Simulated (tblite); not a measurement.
Run report: C₈H₁₀Si, geometry relaxation (part 1 of 2)

The run: geometry relaxation of C₈H₁₀Si, SMILES c1ccc([SiH]2CC2)cc1. Method and program: GFN2-xTB geometry optimisation, gas phase (tblite 0.8.0).

It belongs to a series of runs on one base structure; here: H on Si replaced by Ph.

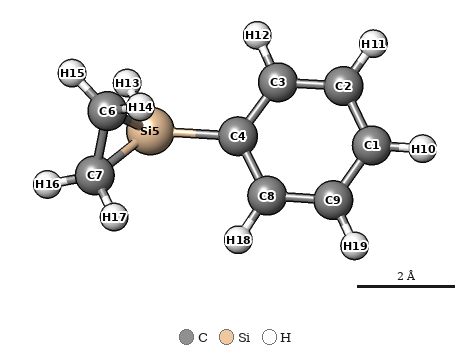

The input geometry (ball-and-stick view, seen at a tilt; atoms are numbered from 1 in the order of the input). Bond lengths as drawn: C–C 1.38 to 1.48 Å, C–H 1.08 to 1.10 Å, C–Si 1.81 to 1.91 Å and H–Si 1.48 Å.

The input:
```
{"job": {"kind": "relax", "xc": "GFN2-xTB", "basis": "xTB"}, "charge": 0, "multiplicity": 1}
C      2.980500     0.208400     0.203900
C      2.308400     1.229000    -0.495900
C      0.967300     1.089400    -0.798200
C      0.237300    -0.049800    -0.439200
Si    -1.557700    -0.230000    -0.846100
C     -2.614700     0.525100     0.547600
C     -2.706000    -0.943100     0.361600
C      0.927800    -1.064300     0.272200
C      2.281800    -0.937600     0.583300
H      4.020900     0.314200     0.455300
H      2.850600     2.119100    -0.781400
H      0.469700     1.903000    -1.339600
H     -2.048100     0.392000    -2.099300
H     -2.010400     0.917200     1.359900
H     -3.408000     1.165800     0.183400
H     -3.634800    -1.346200    -0.019400
H     -2.269700    -1.578500     1.130900
H      0.407300    -1.982400     0.583000
H      2.788100    -1.722000     1.130500
```

The first line tells a small driver script what to run in tblite; the rest is the geometry in Å.

Launched with:
```bash
OMP_NUM_THREADS=1 python <driver script> task.json out
```

Log:
```
step      E/eV     max force
  0    -649.07093    2.425
  1    -649.21957    1.073
  2    -649.27539    0.599
  3    -649.33456    0.592
  4    -649.35419    0.478
  5    -649.38851    0.382
  6    -649.40726    0.431
  7    -649.42571    0.297
  8    -649.43505    0.279
  9    -649.44549    0.289
 10    -649.45539    0.349
 11    -649.46313    0.267
 12    -649.46794    0.172
 13    -649.47176    0.183
 14    -649.47498    0.145
 15    -649.47757    0.109
 16    -649.47924    0.091
 17    -649.48056    0.094
 18    -649.48209    0.100
 19    -649.48369    0.093
 20    -649.48503    0.087
 21    -649.48614    0.094
 22    -649.48725    0.090
 23    -649.48842    0.101
 24    -649.48943    0.071
 25    -649.49012    0.061
 26    -649.49066    0.062
 27    -649.49122    0.086
 28    -649.49179    0.073
 29    -649.49228    0.048
 30    -649.49273    0.047
 31    -649.49327    0.077
 32    -649.49395    0.104
 33    -649.49468    0.090
 34    -649.49538    0.076
 35    -649.49612    0.075
 36    -649.49701    0.096
 37    -649.49793    0.105
 38    -649.49863    0.065
 39    -649.49906    0.055
 40    -649.49942    0.058
 41    -649.49991    0.077
 42    -649.50069    0.098
 43    -649.50182    0.096
 44    -649.50315    0.099
 45    -649.50429    0.085
 46    -649.50496    0.064
 47    -649.50531    0.043
 48    -649.50562    0.041
 49    -649.50604    0.052
 50    -649.50648    0.073
 51    -649.50682    0.061
 52    -649.50702    0.033
 53    -649.50714    0.025
 54    -649.50725    0.026
 55    -649.50733    0.021
 56    -649.50739    0.017
 57    -649.50743    0.019
 58    -649.50746    0.015
 59    -649.50750    0.018
 60    -649.50757    0.022
 61    -649.50766    0.032
 62    -649.50782    0.048
 63    -649.50803    0.052
 64    -649.50829    0.050
 65    -649.50858    0.038
 66    -649.50895    0.048
 67    -649.50944    0.067
 68    -649.51002    0.078
 69    -649.51058    0.060
 70    -649.51105    0.058
 71    -649.51147    0.065
 72    -649.51196    0.063
 73    -649.51243    0.059
 74    -649.51292    0.049
 75    -649.51335    0.066
 76    -649.51397    0.085
 77    -649.51470    0.083
 78    -649.51536    0.053
 79    -649.51568    0.050
 80    -649.51590    0.033
 81    -649.51609    0.033
 82    -649.51658    0.032
 83    -649.51700    0.050
 84    -649.51771    0.060
 85    -649.51859    0.075
 86    -649.51918    0.073
 87    -649.51969    0.075
 88    -649.52023    0.061
 89    -649.52068    0.054
 90    -649.52141    0.046
 91    -649.52224    0.070
 92    -649.52327    0.084
 93    -649.52426    0.089
 94    -649.52515    0.091
 95    -649.52603    0.075
 96    -649.52679    0.090
 97    -649.52799    0.104
 98    -649.52975    0.102
 99    -649.53114    0.072
100    -649.53198    0.080
101    -649.53277    0.090
102    -649.53378    0.092
103    -649.53463    0.071
104    -649.53526    0.056
105    -649.53613    0.055
106    -649.53731    0.064
107    -649.53831    0.066
108    -649.53924    0.076
109    -649.54017    0.078
110    -649.54129    0.080
111    -649.54289    0.095
112    -649.54439    0.089
113    -649.54560    0.073
114    -649.54630    0.072
115    -649.54683    0.060
116    -649.54736    0.050
117    -649.54787    0.050
118    -649.54843    0.066
119    -649.54914    0.061
120    -649.55013    0.063
121    -649.55113    0.063
122    -649.55182    0.057
123    -649.55218    0.042
124    -649.55234    0.035
125    -649.55249    0.029
126    -649.55260    0.025
127    -649.55267    0.018
128    -649.55270    0.011
129    -649.55271    0.008
```

Trajectory as extended XYZ (Å, eV, eV/Å), 12 of the 130 frames kept, from step=0 to step=129:
```
19
Properties=species:S:1:pos:R:3:forces:R:3 step=0 energy=-649.07093
C     2.9805    0.2084    0.2039   -0.8690   0.1930  -0.3120
C     2.3084    1.2290   -0.4959    0.3730  -0.8010   0.5540
C     0.9673    1.0894   -0.7982   -0.2410   0.1660  -0.2540
C     0.2373   -0.0498   -0.4392    1.3540  -0.6890   0.5390
Si   -1.5577   -0.2300   -0.8461    0.5940   1.5620  -1.7570
C    -2.6147    0.5251    0.5476    0.7110   1.2340  -0.3140
C    -2.7060   -0.9431    0.3616   -1.0340  -1.8830   0.9340
C     0.9278   -1.0643    0.2722   -0.0140   0.2480  -0.2280
C     2.2818   -0.9376    0.5833   -0.3350   0.4810  -0.2230
H     4.0209    0.3142    0.4553    0.1200   0.0250  -0.0170
H     2.8506    2.1191   -0.7814   -0.0530  -0.0180  -0.0080
H     0.4697    1.9030   -1.3396    0.1250  -0.4260   0.2210
H    -2.0481    0.3920   -2.0993    0.2370  -0.5070   0.2010
H    -2.0104    0.9172    1.3599   -0.6290  -0.1320   0.1550
H    -3.4080    1.1658    0.1834   -0.1070  -0.2440   0.5590
H    -3.6348   -1.3462   -0.0194   -0.0890   0.0300   0.2330
H    -2.2697   -1.5785    1.1309   -0.2910   0.1690  -0.0030
H     0.4073   -1.9824    0.5830    0.1890   0.5510  -0.2250
H     2.7881   -1.7220    1.1305   -0.0420   0.0410  -0.0540
19
Properties=species:S:1:pos:R:3:forces:R:3 step=12 energy=-649.46794
C     2.9876    0.2089    0.2064   -0.0540  -0.0230  -0.0180
C     2.3408    1.2168   -0.4917    0.0120  -0.0030  -0.0280
C     1.0080    1.0739   -0.8294   -0.0070   0.0050   0.0140
C     0.2871   -0.0666   -0.4769   -0.0100   0.0880   0.0240
Si   -1.5549   -0.0718   -0.8707    0.0860  -0.0340   0.0810
C    -2.6116    0.5754    0.5509   -0.0500  -0.0350   0.0250
C    -2.7048   -0.9442    0.3439    0.0540  -0.0540  -0.1130
C     0.9478   -1.0655    0.2364   -0.0220   0.0620  -0.0130
C     2.2852   -0.9286    0.5743   -0.0140   0.0400  -0.0360
H     4.0336    0.3133    0.4637   -0.0710  -0.0130   0.0180
H     2.8729    2.1195   -0.7625   -0.0060  -0.0590  -0.0050
H     0.4949    1.8675   -1.3583    0.1010  -0.0280  -0.0080
H    -1.9620    0.2270   -2.2432    0.0500  -0.0780   0.1450
H    -2.1513    0.8797    1.4811   -0.0330   0.0800  -0.0340
H    -3.5204    1.1218    0.3453   -0.0040   0.0340   0.0610
H    -3.6665   -1.3066    0.0061    0.0790  -0.0490   0.0550
H    -2.2890   -1.5532    1.1380   -0.1100   0.0230  -0.0850
H     0.4074   -1.9527    0.5425    0.0360   0.0560  -0.0490
H     2.7856   -1.7053    1.1367   -0.0360  -0.0110  -0.0360
19
Properties=species:S:1:pos:R:3:forces:R:3 step=23 energy=-649.48842
C     2.9900    0.2084    0.2104    0.0190  -0.0290   0.0000
C     2.3650    1.2195   -0.5009    0.0120  -0.0230  -0.0060
C     1.0307    1.0990   -0.8366   -0.0040   0.0010   0.0020
C     0.2917   -0.0201   -0.4632    0.0090  -0.0170   0.0120
Si   -1.5469   -0.0546   -0.8285   -0.0550   0.0070  -0.0850
C    -2.6468    0.5703    0.5690   -0.0090  -0.0780  -0.0190
C    -2.7074   -0.9556    0.3483    0.0240   0.0380  -0.0050
C     0.9410   -1.0365    0.2311   -0.0100  -0.0180   0.0150
C     2.2793   -0.9261    0.5659   -0.0160  -0.0110  -0.0130
H     4.0300    0.3036    0.4845    0.0310  -0.0050   0.0000
H     2.9143    2.1043   -0.7894    0.0270  -0.0140   0.0100
H     0.5431    1.8875   -1.3907    0.0070   0.0440  -0.0080
H    -1.9335    0.1612   -2.2191   -0.0010  -0.0050   0.0770
H    -2.1887    0.8947    1.4934   -0.0300  -0.0320   0.0280
H    -3.5569    1.1165    0.3700   -0.0320  -0.0310  -0.0190
H    -3.6495   -1.3390   -0.0182    0.0200   0.0350   0.0040
H    -2.3222   -1.5729    1.1482   -0.0020   0.0440   0.0150
H     0.3901   -1.9243    0.5121    0.0180   0.0420   0.0100
H     2.7669   -1.7267    1.1065   -0.0080   0.0510  -0.0160
19
Properties=species:S:1:pos:R:3:forces:R:3 step=35 energy=-649.49612
C     3.0081    0.1907    0.1923    0.0420   0.0150   0.0090
C     2.4000    1.2131   -0.5174   -0.0230  -0.0210   0.0150
C     1.0592    1.1209   -0.8415   -0.0260  -0.0080   0.0150
C     0.3010    0.0160   -0.4575   -0.0460   0.0050  -0.0120
Si   -1.5451   -0.0329   -0.8113    0.0110   0.0240   0.0470
C    -2.6877    0.5545    0.5710    0.0030   0.0320  -0.0080
C    -2.7007   -0.9659    0.3477    0.0090  -0.0220   0.0010
C     0.9377   -1.0099    0.2366   -0.0230   0.0250   0.0010
C     2.2794   -0.9273    0.5599   -0.0060   0.0360  -0.0080
H     4.0487    0.2698    0.4657    0.0730  -0.0090  -0.0120
H     2.9679    2.0879   -0.8056   -0.0140  -0.0520   0.0040
H     0.5890    1.9268   -1.3881   -0.0180  -0.0250   0.0010
H    -1.9664    0.1560   -2.1916    0.0220   0.0230  -0.0090
H    -2.2645    0.8802    1.5125   -0.0420   0.0150  -0.0310
H    -3.6114    1.0700    0.3479    0.0240   0.0010   0.0130
H    -3.6280   -1.3680   -0.0351    0.0210  -0.0160  -0.0060
H    -2.3244   -1.5612    1.1672    0.0230  -0.0250  -0.0130
H     0.3729   -1.8808    0.5339   -0.0320  -0.0180   0.0060
H     2.7545   -1.7305    1.1060    0.0010   0.0210  -0.0130
19
Properties=species:S:1:pos:R:3:forces:R:3 step=47 energy=-649.50531
C     3.0312    0.1602    0.1591    0.0080  -0.0030  -0.0050
C     2.4294    1.1948   -0.5380    0.0040  -0.0100  -0.0070
C     1.0768    1.1435   -0.8203    0.0120  -0.0030  -0.0160
C     0.2959    0.0662   -0.4082    0.0240  -0.0030  -0.0080
Si   -1.5439    0.0287   -0.7797    0.0200   0.0020   0.0260
C    -2.7554    0.5378    0.5721   -0.0230  -0.0120   0.0050
C    -2.6702   -0.9803    0.3400   -0.0020  -0.0140  -0.0110
C     0.9202   -0.9671    0.2868    0.0050  -0.0090  -0.0100
C     2.2732   -0.9226    0.5713   -0.0010   0.0050  -0.0150
H     4.0900    0.1938    0.3706    0.0030   0.0110   0.0250
H     3.0192    2.0422   -0.8591   -0.0180  -0.0130  -0.0130
H     0.6190    1.9500   -1.3760   -0.0150   0.0080   0.0220
H    -1.9460    0.2347   -2.1634    0.0250   0.0210  -0.0150
H    -2.4104    0.8915    1.5338    0.0280  -0.0130  -0.0090
H    -3.6961    0.9948    0.3019   -0.0180   0.0130  -0.0020
H    -3.5593   -1.4414   -0.0641   -0.0100  -0.0080   0.0110
H    -2.2642   -1.5584    1.1580   -0.0080   0.0020   0.0030
H     0.3403   -1.8249    0.5958   -0.0160   0.0190   0.0350
H     2.7404   -1.7343    1.1119   -0.0160   0.0100  -0.0180
19
Properties=species:S:1:pos:R:3:forces:R:3 step=59 energy=-649.50750
C     3.0374    0.1500    0.1442    0.0020   0.0020   0.0030
C     2.4381    1.1857   -0.5533    0.0010   0.0040   0.0040
C     1.0822    1.1469   -0.8200   -0.0010  -0.0030  -0.0050
C     0.2960    0.0794   -0.3940   -0.0020  -0.0010   0.0010
Si   -1.5425    0.0437   -0.7687   -0.0060   0.0110  -0.0100
C    -2.7768    0.5281    0.5715    0.0000  -0.0030   0.0010
C    -2.6666   -0.9877    0.3344    0.0040   0.0000  -0.0070
C     0.9162   -0.9549    0.3021   -0.0030  -0.0010   0.0020
C     2.2726   -0.9228    0.5692    0.0000   0.0010   0.0070
H     4.0962    0.1798    0.3565    0.0070  -0.0010  -0.0080
H     3.0303    2.0259   -0.8864    0.0030   0.0050  -0.0060
H     0.6225    1.9600   -1.3641   -0.0020  -0.0020  -0.0080
H    -1.9154    0.2750   -2.1582    0.0030  -0.0020   0.0150
H    -2.4409    0.8826    1.5358    0.0100  -0.0100   0.0110
H    -3.7210    0.9750    0.2960   -0.0060   0.0050  -0.0050
H    -3.5456   -1.4659   -0.0722   -0.0080   0.0070  -0.0050
H    -2.2552   -1.5574    1.1558   -0.0060  -0.0110  -0.0020
H     0.3273   -1.7972    0.6356    0.0010   0.0000   0.0040
H     2.7356   -1.7369    1.1085    0.0030   0.0000   0.0070
```

Run time: the GFN2-xTB geometry optimisation behind this (19 atoms in its input) took 1.9 s on one thread of Arm Neoverse N1, with a peak memory of 0.18 GiB. The host was shared with other jobs.
